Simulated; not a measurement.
# 1T-FeClI monolayer in a perpendicular field

Aim: how the 1T-FeClI monolayer screens a field along its normal, and what the field does to its bands. A positive field points along +c.

Main program and level: unnamed code; plane-wave DFT, PBE-D3(BJ), built-in PAW.

**1. Set-up**

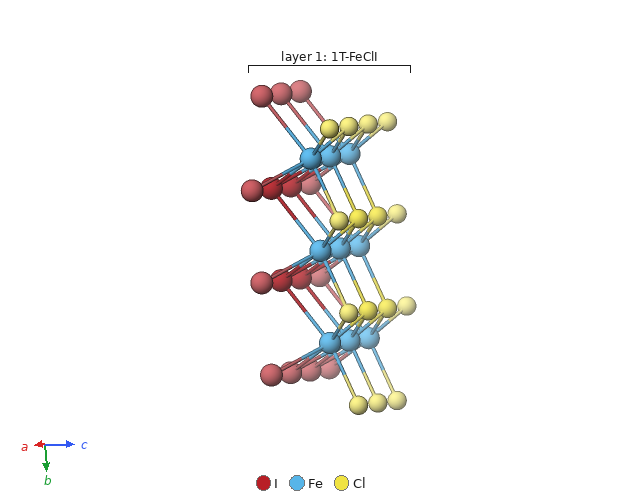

The cell as given, from the side, with the c axis across the page (iodine red, iron blue, chlorine yellow). 2×2×1 cells are drawn. Some periodic images of atoms are drawn too.

The cell holds 3 atoms: 1 I, 1 Fe and 1 Cl. Cell: a = 3.604 Å, b = 3.604 Å, c = 36.229 Å, α = 90.0°, β = 90.0°, γ = 120.0°. Vacuum lies along c.

Coordinates:

```cif
data_structure
_symmetry_space_group_name_H-M 'P 1'
_symmetry_Int_Tables_number 1
_cell_length_a 3.6040
_cell_length_b 3.6040
_cell_length_c 36.2294
_cell_angle_alpha 90.000
_cell_angle_beta 90.000
_cell_angle_gamma 120.000
_cell_volume 407.53
loop_
_atom_site_label
_atom_site_type_symbol
_atom_site_fract_x
_atom_site_fract_y
_atom_site_fract_z
_atom_site_occupancy
I1 I 0.66667 0.33333 0.46371 1
Fe2 Fe 0.00000 0.00000 0.50963 1
Cl3 Cl 0.33333 0.66667 0.53629 1
```

**2. Relaxing the slab**

The starting cell is a guess, so the in-plane lattice and the atoms are relaxed first, with the slab cut off from its images along the normal.

The input, input.yaml:

```yaml
crystal:
  lattice:
    - [3.603982, 0.0, 0.0]
    - [-1.801991, 3.1211399668, 0.0]
    - [0.0, 0.0, 36.2293845382]
  atoms:
    - { symbol: I, position: [0.6666666667, 0.3333333333, 0.46371199] }
    - { symbol: Fe, position: [0.0, 0.0, 0.509628601], spin: 4.0 }
    - { symbol: Cl, position: [0.3333333333, 0.6666666667, 0.53628801] }
  periodic: [true, true, false]
magnetization:
  spin_polarized: true
kpoints:
  mp_grid: { grid: [12, 12, 1] }
hamiltonian:
  xc: pbe
  dispersion: d3bj
scf:
  occupations: { method: fermi_dirac, width: 0.05 }
  convergence: { dr2_threshold: 1.0e-09 }
relax:
  f_tol: 0.004
  max_steps: 90
  cell: {}
output:
  write_potential: true
  write_density: true
  volumetric_format: npy
```

The run is started by

```console
> dft run input.yaml --threads 2 --pin off --max-ram 3072MiB --backend cpu --events-out ev --progress --plain --runs-dir out
```

Numbers of over 12 decimals in the logs are rounded to 6 here.

The program printed:

```text
Warning: relax.cell: scf.convergence.dr2_threshold = 1e-9 eV is looser than the 1.88086177887e-10 eV advised for a relaxation that steers and ends on the stress (1e-10 eV for each atom of the cell: 3, times the square of relax.cell.stress_2d_tol = 0.05 N/m over 12.6 Å (the atoms' height at the walk's start and 5 Å past either face), 3.959e-2 GPa, over a crystal's default 0.05). What an SCF threshold leaves in a stress goes as its square root, and in the free energy as the threshold itself, and one threshold admits the most on a small cell: [figures from the program's tests cut] Set scf.convergence.dr2_threshold to 1.88086177887e-10 eV or tighter. [rest of the remark cut]
Engine: dft, x86_64-unknown-linux-gnu
Pseudopotentials: kind: paw
Pseudopotential: I, paw, valence charge 17, recommended cutoff 420 eV (normal), I.paw
Pseudopotential: Fe, paw, valence charge 16, recommended cutoff 420 eV (normal), Fe.paw
Pseudopotential: Cl, paw, valence charge 7, recommended cutoff 420 eV (normal), Cl.paw
Functional definition: PBE
  parameter kappa = 0.804
  parameter beta = 0.066725
  exchange = pbe_x(kappa = kappa, mu = beta*pi^2/3)
  correlation = pbe_c(beta = beta)
Crystal: 3 atoms, lattice volume = 407.527 Å³
Basis set: ecut = 420 eV, 7861 PW (Γ), exchange–correlation on 50×50×486 points (8 copies of the dense FFT grid, shifted against one another)
Bands: 27, of which v1, the nominal top of the filled ones, is band 20 counted from 1 (19 counted from 0)
Symmetry: 6 space group operations
Space group: P3m1 (ITA 156), of the structure as read, at distance tolerance 7.4e-5 Å
Magnetic group: BNS 156.49 (UNI 1279), of the structure as read, at distance tolerance 7.4e-5 Å
k-points: 19 of 144 (time reversal used)
Non-local potential: I, projectors of the file, l = 0: 2, l = 1: 2, l = 2: 2, l = 3: 2
Non-local potential: Fe, projectors of the file, l = 0: 3, l = 1: 2, l = 2: 3, l = 3: 1
Non-local potential: Cl, projectors of the file, l = 0: 2, l = 1: 2, l = 2: 2
PAW form: soft (Blöchl's): semilocal exchange-correlation on the pseudo side does not see the compensation charge
PAW one-centre angular grid: I, 590 points (default); XC on 64 Gauss nodes
PAW one-centre angular grid: Fe, 590 points (default); XC on 64 Gauss nodes
PAW one-centre angular grid: Cl, 110 points (default); XC on 64 Gauss nodes
Initial density: superposition of atomic densities (neutral atoms: chi_scale 0, normalization atom)
Starting moments: Σ|m| = 4 μB on 1 of 3 sites
Initial wavefunctions: pseudopotential atomic-orbital guess
Functional: x = pbe(κ = 0.804, μ = 0.219515), c = pbe(β = 0.066725)
iter 1 solved again at ethr=1.04e-3 eV; its pass at ethr=3.10e-3 eV (dr2=4.18e-1 eV) is discarded
SCF iter   1: F=—  HF=-13073.192615 eV  |F-HF|=—  |Δ(HF+E_count)|=         —  Δρ=6.82e-3 (↑5.65e-3 ↓6.82e-3)  dr2=4.25e-1  dr2_m=5.63e-2  M=3.999 μB ∫|m|=4.012 μB  β_m=0.30  ethr=1.04e-3  ⟨swp⟩=1.5  Hψ=10908  notcnv=0
Mixer restart at iter 1: flushing history
preconditioner: auto → LDOS  [metal: Δε(μ)=0.049 eV  Ē_g=10.541 eV  σ=0.050 eV  W_gap=0.24  n_scr=20 (ndim 8)  ℏωp=8.6 eV  f_vac=0.816  D(μ)=1.75/eV (n_scr^D=10)]
spin=Collinear: LDOS preconditioning applied to the charge; magnetization (m = ρ↑ − ρ↓) channel mixes plain (no charge-response kernel on spin).
SCF iter   2: F=—  HF=-13073.508024 eV  |F-HF|=—  |Δ(HF+E_count)|=   3.15e-1  Δρ=4.77e-3 (↑4.27e-3 ↓4.77e-3)  dr2=1.33e-1  dr2_m=3.73e-2  M=3.996 μB ∫|m|=4.010 μB  β_m=0.43  ethr=1.04e-3  ⟨swp⟩=5.0  Hψ=2583  notcnv=0  defer=16
SCF iter   3: F=—  HF=-13073.866813 eV  |F-HF|=—  |Δ(HF+E_count)|=         —  Δρ=5.39e-3 (↑5.39e-3 ↓4.51e-3)  dr2=3.80e-2  dr2_m=7.70e-2  M=3.843 μB ∫|m|=3.862 μB  β_m=0.43  ethr=3.33e-4  ⟨swp⟩=4.6  Hψ=2646  notcnv=0  defer=58
SCF iter   4: F=—  HF=-13073.915207 eV  |F-HF|=—  |Δ(HF+E_count)|=         —  Δρ=3.87e-3 (↑3.87e-3 ↓3.47e-3)  dr2=9.39e-3  dr2_m=4.43e-2  M=3.825 μB ∫|m|=3.847 μB  β_m=0.43  ethr=9.51e-5  ⟨swp⟩=2.8  Hψ=1761  notcnv=0  defer=60
SCF iter   5: F=—  HF=-13073.949111 eV  |F-HF|=—  |Δ(HF+E_count)|=   3.39e-2  Δρ=2.69e-3 (↑2.69e-3 ↓2.46e-3)  dr2=4.20e-3  dr2_m=2.19e-2  M=3.811 μB ∫|m|=3.836 μB  β_m=0.71  ethr=2.35e-5  ⟨swp⟩=2.9  Hψ=1942  notcnv=0  defer=60
SCF iter   6: F=—  HF=-13073.971572 eV  |F-HF|=—  |Δ(HF+E_count)|=   2.25e-2  Δρ=4.17e-4 (↑1.98e-4 ↓4.17e-4)  dr2=5.09e-4  dr2_m=2.71e-4  M=3.766 μB ∫|m|=3.797 μB  β_m=0.72  ethr=1.05e-5  ⟨swp⟩=3.3  Hψ=2468  notcnv=0  defer=61
SCF iter   7: F=—  HF=-13073.971922 eV  |F-HF|=—  |Δ(HF+E_count)|=   3.50e-4  Δρ=1.30e-4 (↑1.30e-4 ↓9.45e-5)  dr2=1.29e-4  dr2_m=2.15e-5  M=3.765 μB ∫|m|=3.796 μB  β_m=0.78  ethr=1.27e-6  ⟨swp⟩=3.3  Hψ=2371  notcnv=0  defer=61
SCF iter   8: F=—  HF=-13073.972058 eV  |F-HF|=—  |Δ(HF+E_count)|=   1.36e-4  Δρ=4.09e-5 (↑4.09e-5 ↓3.91e-5)  dr2=1.22e-5  dr2_m=2.30e-6  M=3.766 μB ∫|m|=3.797 μB  β_m=0.81  ethr=3.23e-7  ⟨swp⟩=2.4  Hψ=1647  notcnv=0  defer=61
SCF iter   9: F=—  HF=-13073.972071 eV  |F-HF|=—  |Δ(HF+E_count)|=   1.34e-5  Δρ=1.92e-5 (↑1.92e-5 ↓1.87e-5)  dr2=5.07e-6  dr2_m=2.06e-7  M=3.767 μB ∫|m|=3.797 μB  β_m=0.68  ethr=3.04e-8  ⟨swp⟩=3.1  Hψ=2260  notcnv=0  defer=61
SCF iter  10: F=—  HF=-13073.972071 eV  |F-HF|=—  |Δ(HF+E_count)|=   9.22e-8  Δρ=5.31e-6 (↑2.82e-6 ↓5.31e-6)  dr2=1.38e-7  dr2_m=3.16e-8  M=3.766 μB ∫|m|=3.797 μB  β_m=0.75  ethr=1.27e-8  ⟨swp⟩=3.7  Hψ=2287  notcnv=0  defer=61
SCF iter  11: F=—  HF=-13073.972072 eV  |F-HF|=—  |Δ(HF+E_count)|=   2.49e-7  Δρ=1.62e-6 (↑8.32e-7 ↓1.62e-6)  dr2=4.86e-9  dr2_m=3.92e-9  M=3.766 μB ∫|m|=3.797 μB  β_m=0.76  ethr=3.46e-10  ⟨swp⟩=3.3  Hψ=2211  notcnv=0  defer=61
SCF iter  12: F=—  HF=-13073.972072 eV  |F-HF|=—  |Δ(HF+E_count)|=   3.06e-8  Δρ=3.62e-7 (↑3.16e-7 ↓3.62e-7)  dr2=7.06e-10  dr2_m=3.05e-10  M=3.766 μB ∫|m|=3.797 μB  β_m=0.81  ethr=1.22e-11  ⟨swp⟩=3.2  Hψ=2175  notcnv=0  defer=61
SCF iter  13: F=-13073.972072 eV  HF=-13073.972072 eV  |F-HF|=1.27e-9  |Δ(HF+E_count)|=   7.46e-9  Δρ=1.69e-7 (↑8.42e-8 ↓1.69e-7)  dr2=1.62e-10  dr2_m=3.30e-11  M=3.766 μB ∫|m|=3.797 μB  ethr=1.76e-12  ⟨swp⟩=7.6  Hψ=7210  notcnv=0
SCF 1 converged in 13 iterations: F = -13073.972072 eV  dr2 = 1.62e-10
  greatest PAW one-centre occupation: 1.004 electrons in one spin orbital (limit 2), on the Fe atom at site 1 (counted from 0), in its partial waves of l = 1
relax step   1: F+E_penalty+E_count = -13073.97207158 eV  Δ(F+E_penalty+E_count) = +0.000e0 eV  max|allowed force component| = 2.136e0 eV/Å  Δτ_max = 0.0000 Å  P = +7.111 N/m  Ω = 407.527 Å³  fix = [c, alpha, beta]  reactions: c +0.000 N/m  (13 SCF iters, accepted)
[...]
SCF iter   4: F=—  HF=-13074.641990 eV  |F-HF|=—  |Δ(HF+E_count)|=   3.84e-4  Δρ=4.35e-6 (↑4.35e-6 ↓3.46e-6)  dr2=1.46e-7  dr2_m=6.59e-9  M=3.999 μB ∫|m|=4.028 μB  β_m=0.60  ethr=2.42e-9  ⟨swp⟩=3.5  Hψ=2378  notcnv=0  defer=14
SCF iter   5: F=—  HF=-13074.642014 eV  |F-HF|=—  |Δ(HF+E_count)|=   2.33e-5  Δρ=9.33e-7 (↑9.33e-7 ↓8.01e-7)  dr2=6.53e-9  dr2_m=3.19e-10  M=3.999 μB ∫|m|=4.028 μB  β_m=0.64  ethr=3.66e-10  ⟨swp⟩=2.8  Hψ=1856  notcnv=0  defer=15
SCF iter   6: F=—  HF=-13074.642080 eV  |F-HF|=—  |Δ(HF+E_count)|=   6.62e-5  Δρ=7.73e-7 (↑7.73e-7 ↓3.90e-7)  dr2=8.07e-9  dr2_m=5.31e-10  M=3.999 μB ∫|m|=4.028 μB  β_m=0.64  ethr=1.63e-11  ⟨swp⟩=4.9  Hψ=2977  notcnv=0  defer=32
SCF iter   7: F=—  HF=-13074.642080 eV  |F-HF|=—  |Δ(HF+E_count)|=   1.83e-7  Δρ=5.27e-7 (↑5.27e-7 ↓2.76e-7)  dr2=2.35e-9  dr2_m=3.70e-10  M=3.999 μB ∫|m|=4.028 μB  β_m=0.82  ethr=1.63e-11  ⟨swp⟩=2.0  Hψ=1342  notcnv=0  defer=32
iter 8 met the thresholds in force, and the SCF goes on: an eigenvalue changes by 3.48 meV, over its tolerance of 0.05 meV (output.eigenvalues, Limitations)
SCF iter   8: F=-13074.642080 eV  HF=-13074.642080 eV  |F-HF|=1.15e-9  |Δ(HF+E_count)|=   6.76e-8  Δρ=1.30e-7 (↑8.13e-8 ↓1.30e-7)  dr2=1.74e-10  dr2_m=9.73e-12  M=3.999 μB ∫|m|=4.028 μB  β_m=0.75  ethr=2.50e-12  ⟨swp⟩=22.2  Hψ=8140  notcnv=0
iter 9 met the thresholds in force, and the SCF goes on: an eigenvalue changes by 2.48 meV, over its tolerance of 0.05 meV (output.eigenvalues, Limitations)
SCF iter   9: F=-13074.642080 eV  HF=-13074.642080 eV  |F-HF|=6.84e-10  |Δ(HF+E_count)|=  5.20e-10  Δρ=3.23e-8 (↑3.23e-8 ↓2.50e-8)  dr2=6.38e-12  dr2_m=2.33e-12  M=3.999 μB ∫|m|=4.028 μB  β_m=1.00  ethr=1.00e-12  ⟨swp⟩=6.8  Hψ=5697  notcnv=0
Mixer restart at iter 9: flushing history
iter 10 met the thresholds in force, and the SCF goes on: an eigenvalue changes by 0.10 meV, over its tolerance of 0.06 meV (output.eigenvalues, Limitations)
SCF iter  10: F=-13074.642080 eV  HF=-13074.642080 eV  |F-HF|=2.36e-10  |Δ(HF+E_count)|=  8.48e-10  Δρ=1.05e-7 (↑4.23e-8 ↓1.05e-7)  dr2=2.29e-10  dr2_m=4.83e-12  M=3.999 μB ∫|m|=4.028 μB  β_m=1.00  ethr=1.00e-12  ⟨swp⟩=8.6  Hψ=5539  notcnv=0  κ⁻¹=1.0e0(r=1)
SCF iter  11: F=-13074.642080 eV  HF=-13074.642080 eV  |F-HF|=1.06e-10  |Δ(HF+E_count)|=  1.09e-11  Δρ=1.37e-8 (↑5.46e-9 ↓1.37e-8)  dr2=6.27e-12  dr2_m=1.79e-13  M=3.999 μB ∫|m|=4.028 μB  ethr=1.00e-12  ⟨swp⟩=6.9  Hψ=5051  notcnv=0
WARN: dispersion: an atom stands within reach of a switch of its C6 between two reference coordination numbers of its element: through that C6 alone, e_disp changes by 0.025 eV or more while the distances to its neighbours run over a stretch of 0.05 Å that contains this geometry (sites counted from 0 in the run's list of atoms or, in a supercell that it derives, in that cell's: here a list of 3) — site 1 (Fe): coordination number 5.154 (about 4.87 to 5.44 with every neighbour 0.05 Å farther or nearer), switch near 5.393 between the references 1.648 (weight 1.00) and 9.138 (weight 0.00), e_disp changing by some 0.11 eV. [rest of the remark cut]
SCF 9 converged in 11 iterations: F = -13074.642080 eV  dr2 = 6.27e-12
relax step   9: F+E_penalty+E_count = -13074.64208016 eV  Δ(F+E_penalty+E_count) = -1.144e-3 eV  max|allowed force component| = 5.266e-4 eV/Å  Δτ_max = 0.0000 Å  P = +0.011 N/m  Ω = 441.731 Å³  fix = [c, alpha, beta]  reactions: c +0.000 N/m  stress off target by 1.15e-2 N/m on what of the cell is left free  SCF on the basis re-selected at this cell (its energy is not comparable with the rows above)  (11 SCF iters)
basis re-selected at this cell: Δ(F+E_penalty+E_count) = -1.144e-3 eV, ΔP = +0.010 N/m vs the last step (what re-selecting the basis moved, of the pressure what is left beyond the Pulay correction that the steps carried, after the strain that the cell walked since its last selection, with what the two solves' SCF thresholds leave and, on support functions, any second-order correction that the steps lacked; it is no measure of the basis error at this ecutwfc). The dense FFT grid was sized anew with the basis: this SCF ran on 27×27×243 points, the steps before it on 25×25×243, so part of this shift can come from that change (see relax.cell in the input reference). [rest of the remark cut]
WARN: The output density's exchange-correlation potential varies sharply where the density is thin. Do not read a vacuum level from v_tot or v_xc, or from such a field of the output density. On a cell that repeats whose density bears no net charge and no dipole along the vacuum's axis use v_es (v_loc + v_h of the components); under efield.dipole_correction with no amplitude use v_es + v_field, which holds any externa [...]
SCF converged after 11 iterations
an eigenvalue changed by more than its tolerance at an iteration that met the thresholds in force, so the SCF went on 3 times, its first undamped step at iteration 9: the last check found none over its tolerance
Magnetization: 3.9988 μB (21.9994 up, 18.0006 down)
Absolute magnetization: 4.0286 μB (∫|ρ↑−ρ↓|, with the PAW one-centre terms)
Spin contamination: 0.0163 ħ² per cell (⟨S²⟩ above its minimum at these occupations)
Per-site moments (μB) at R_I (Å): [(0.193900, 1.143872), (3.403174, 1.033943), (0.132475, 1.033943)]
Free energy (F): -13074.642080 eV
Harris-Foulkes:  -13074.642080 eV  (|F-HF|=1.06e-10)
Internal energy: -13074.621252 eV  (E = F + TS)
E sigma→0 (E₀):  -13074.631666 eV
Entropy (-TS):   -0.020828 eV (-6.943 meV/atom)
Fermi energy:    -5.060851 eV
--- Per-component energies (eV) ---
  E_band       = -1267.253108
  E_kinetic    = 691.038675
  E_local      = -95624.220459  (includes V_loc(G=0)·N_el)
  E_nonlocal   = 168.516034
  E_hartree    = 47307.320031
  E_xc         = -348.899986
  E_vxc        = -396.805483  (∫ρ·V_xc dr)
  E_paw        = -6847.384107  (= ΣΔE_a)
  E_vpaw       = -720.422627  (= ΣTr[D̂ρ^β])
  E_aug_tail   = 0.000890  (compensation charges beyond the density's cutoff)
  E_ewald      = 41579.708335
  E_disp       = -0.700664  (pairwise vdW)
  E_smearing   = -0.020828  (= −TS)
  E_closure    = -0.000000  (closes the sum)
  Σ components = -13074.642080   (vs F -13074.642080, Δ=0.00e0)
--- Forces (eV/Å), atoms counted from 1 ---
  atom   1  I      0.00000000    -0.00000000     0.00052652
  atom   2  Fe     0.00000000     0.00000000    -0.00010500
  atom   3  Cl     0.00000000     0.00000000    -0.00042186
  max |Σ_I F_I| component: 3.49e-7 eV/Å
--- 2D stress c σ (N/m, compression-positive) ---
        0.011452       0.000000      -0.000000
       -0.000000       0.011452      -0.000000
       -0.000000      -0.000000       0.000000
  P = ½ c Tr σ = 0.0115 N/m
--- Band table (eV; the first three rows and the last of 38) ---
  k-point 0 ↑: bands = [... 16 lower, -8.0873, -7.7023, -7.1764, -7.1764, -5.2488, -5.2488, -2.2310, -0.7674, ... 3 higher]
  k-point 1 ↑: bands = [... 16 lower, -8.1297, -7.7470, -7.2253, -7.1808, -5.6133, -5.3181, -2.0060, -0.6284, ... 3 higher]
  k-point 2 ↑: bands = [... 16 lower, -8.1863, -7.7610, -7.2740, -7.2247, -6.3097, -5.4761, -1.4794, -0.3885, ... 3 higher]
  k-point 18 ↓: bands = [... 16 lower, -7.8887, -4.9655, -4.8151, -4.6603, -4.0220, -3.5465, -0.5873, 0.8577, ... 3 higher]
  the weakly bound empty levels are not read free of the cell's end (no_gap_told)
--- Relaxed structure (8 steps of the walk, 8 accepted, 1 SCFs on fresh bases) ---
  F+E_penalty+E_count = -13074.64208016 eV   max|allowed force component| = 5.266e-4 eV/Å   (the final SCF, on the basis selected at the relaxed cell)
  cell:  # Å, volume = 441.7308 Å³
    - [3.752175, 0.0, 0]
    - [-1.876087, 3.249479, 0]
    - [0, 0, 36.2293845382]
  atoms:
    - { symbol: I, position: [0.666667, 0.333333, 0.459754] }
    - { symbol: Fe, position: [0, 0, 0.507536] }
    - { symbol: Cl, position: [0.333333, 0.666667, 0.542338] }
```

It took 3.6 min on 2 threads of Intel Xeon Platinum 8375C at 2.90GHz (Ice Lake), shared host; peak memory 1 GiB; 6.9 min of CPU time.

The steps of the relaxation:

```tsv
step	energy less that of the first step (eV)	largest force component (eV/Å)	volume (Å³)
1	0.0000	2.1363	407.53
2	-0.3869	1.0649	412.84
3	-0.6206	0.6675	427.44
4	-0.6616	0.2162	447.30
5	-0.6679	0.0603	444.81
6	-0.6688	0.0133	442.56
7	-0.6689	0.0061	441.57
8	-0.6689	0.0002	441.73
9*	-0.6700	0.0005	441.73
```

Relaxation steps marked * repeat the geometry before them on a plane-wave basis chosen anew for their cell, so energy and pressure can jump there.

Forces are held to the 6 operations that the run works with; a distortion that breaks them can't arise in this run.

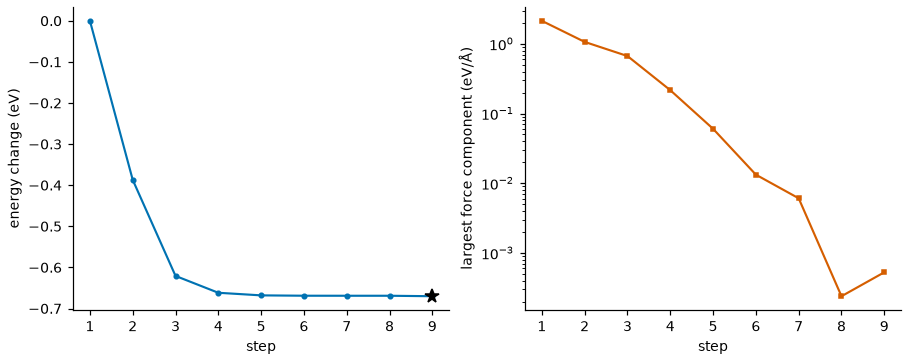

Energy and largest force along the relaxation. Stars mark steps on a basis chosen anew.

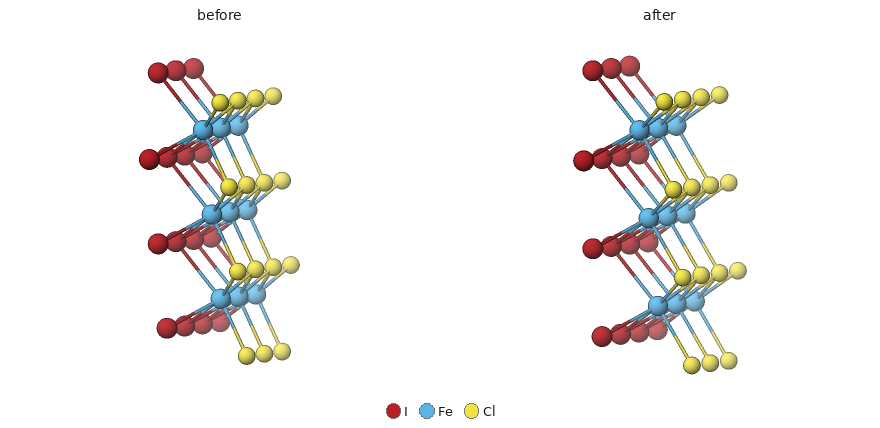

The structure before and after the relaxation, drawn at the same scale.

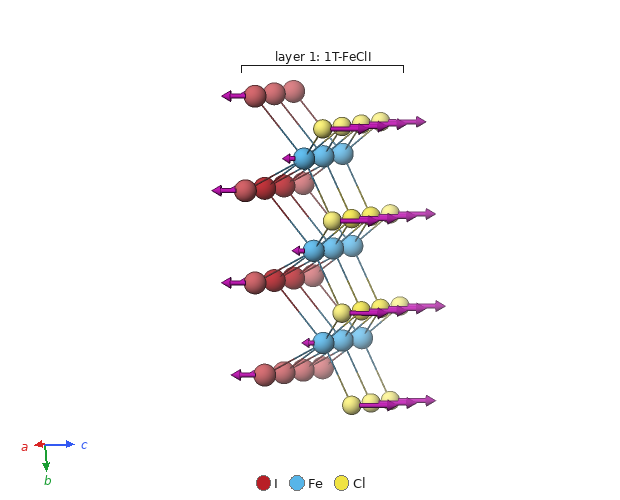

Displacements in the relaxation, exaggerated, measured against the changing cell; the longest in the cell stands for 0.22 Å. 2×2×1 cells are drawn. Some periodic images of atoms are drawn too.

```tsv
cell as run	before	after	change
a (Å)	3.604	3.752	+4.1 %
b (Å)	3.604	3.752	+4.1 %
```

The atoms that moved most (Å, along periodic axes as changes of fractional coordinates times the final cell, across vacuum about the mean position):

```tsv
atom	dx	dy	dz	length
Cl3	0.000	0.000	0.219	0.219
I1	0.000	0.000	-0.143	0.143
Fe2	0.000	0.000	-0.076	0.076
```

The relaxed structure:

```
I Fe Cl
1.0
     3.75217    0.00000    0.00000
    -1.87609    3.24948    0.00000
     0.00000    0.00000   36.22938
I Fe Cl
1 1 1
Direct
  0.66667 0.33333 0.45975
  0.00000 0.00000 0.50754
  0.33333 0.66667 0.54234
```

Numbers from this step:

```
energy at zero smearing : -13074.6317 eV
total moment            : 3.999 μB
site moments            : 0.1939, 3.403, 0.1325 μB
```

Site moment by atom:

```tsv
atom	site moment (μB)
I1	0.19
Fe2	3.40
Cl3	0.13
```

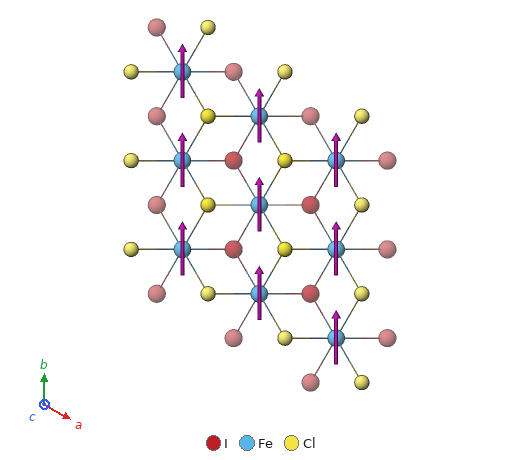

Site moment as arrows, the longest 3.40 μB. Up and down stand for the sign. Arrows give size and sign along the axis of quantisation, drawn up and down the page. 2×2×1 cells are drawn. Some periodic images of atoms are drawn too.

The lattice constant a goes from 3.604 to 3.752 Å.

(Continued in part 2 of 3.)

[Logs are printed without paths, hosts, clocks, repeated set-up lines and the standing remarks that a program may print on its own settings, such as how far it seeks lower states.]

[Hosts, paths, dates, database ids (printed as entryN), source tags and the programs' standing remarks are cut or masked in the printed files.]

[Maps of the electrostatic potential energy from the program leave out the sawtooth potential of an applied field or a dipole correction, so their vacuum need not be flat; planar profiles and work functions include it.]
